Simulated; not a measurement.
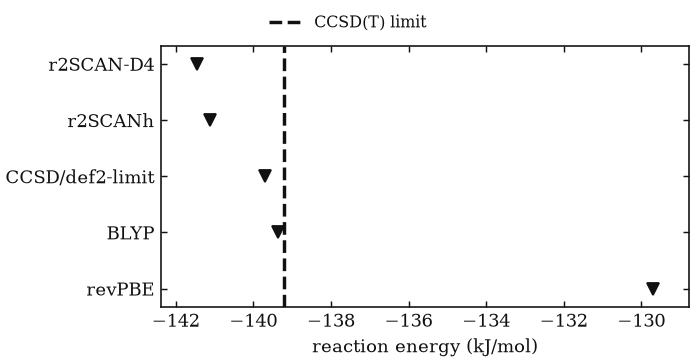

Electronic reaction energy of CH₄BF (CBF) + SiH₄O₂ (O[SiH2]O) → BSiH₄O₂F (O[SiH2]OBF) + CH₄ (C) (SMILES in brackets) at several levels (functionals in def2-TZVPP unless a basis is named), isolated molecules at PBE0-D4 triple-zeta geometries, minima by their frequencies, no zero-point or thermal terms. The line is frozen-core CCSD(T) at the basis limit (MP2 extrapolated from triple and quadruple zeta, plus CCSD(T) less MP2 in a smaller set). No dispersion term is added to r2SCANh, BLYP and revPBE.

Question: What do zero-point energy and temperature add?

Answer: Zero-point change 0.7 kJ/mol; at 298.15 K and 1 bar the CCSD(T) limit plus thermal terms gives an enthalpy of reaction of −136.4 and a free energy of −131.3 kJ/mol (harmonic PBE0-D4 modes, ideal gas).

Question: What range do the values span, the line included?

Answer: From −141.4 kJ/mol (r2SCAN-D4) to −129.7 kJ/mol (revPBE).

Known limits of this run: one conformer of each flexible molecule.
